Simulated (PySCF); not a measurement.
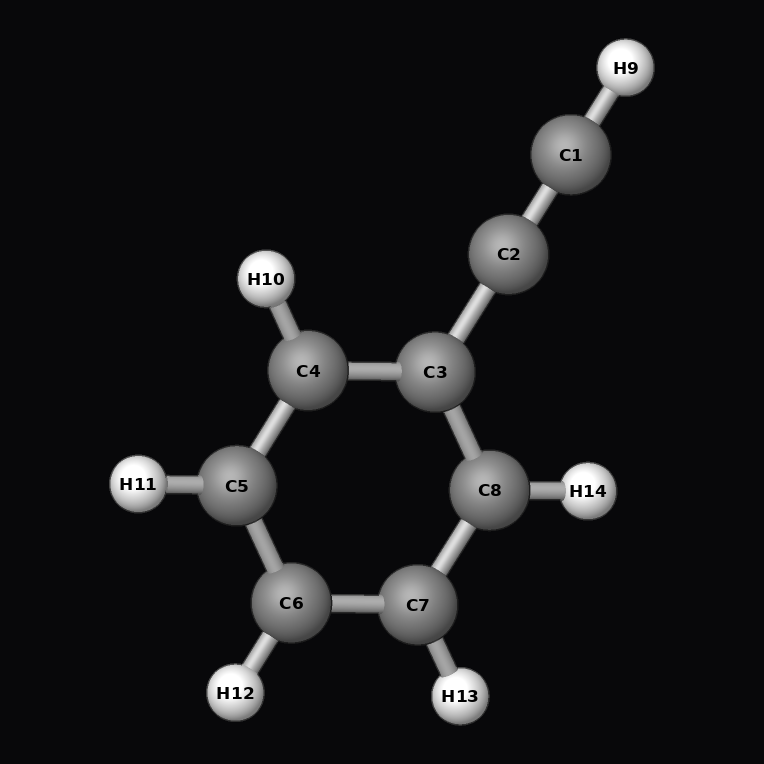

The computed structure is the end point of a GFN2-xTB optimisation. No frequency run is at hand to confirm it as a minimum. Method: GIAO PBE0/pcSseg-1 NMR shielding, non-relativistic, gas phase (PySCF 2.14.0). Principal shieldings σ11 ≤ σ22 ≤ σ33, span Ω = σ33 − σ11, skew κ = 3(σiso − σ22)/Ω.

Which C atom has the most anisotropic shielding?

Answer. C2, with a span of 310 ppm.

Give the shielding tensors of the C atoms.

```tsv
atom	σ11	σ22	σ33	σiso	Ω	κ
C1	39.4	49.9	209.4	99.6	169.9	0.88
C2	−10.7	4.4	299.3	97.7	310.0	0.90
C3	−41.6	48.0	173.6	60.0	215.2	0.17
C4, C8	−61.2	33.6	169.6	47.3	230.7	0.18
C5, C7	−57.9	38.1	179.2	53.1	237.1	0.19
C6	−56.9	36.1	179.4	52.9	236.3	0.21
```

Shieldings and span in ppm.

The PBE0/pcSseg-1 NMR shielding run behind this (14 atoms in its input) took 17 s of wall time on one thread (processor not recorded).
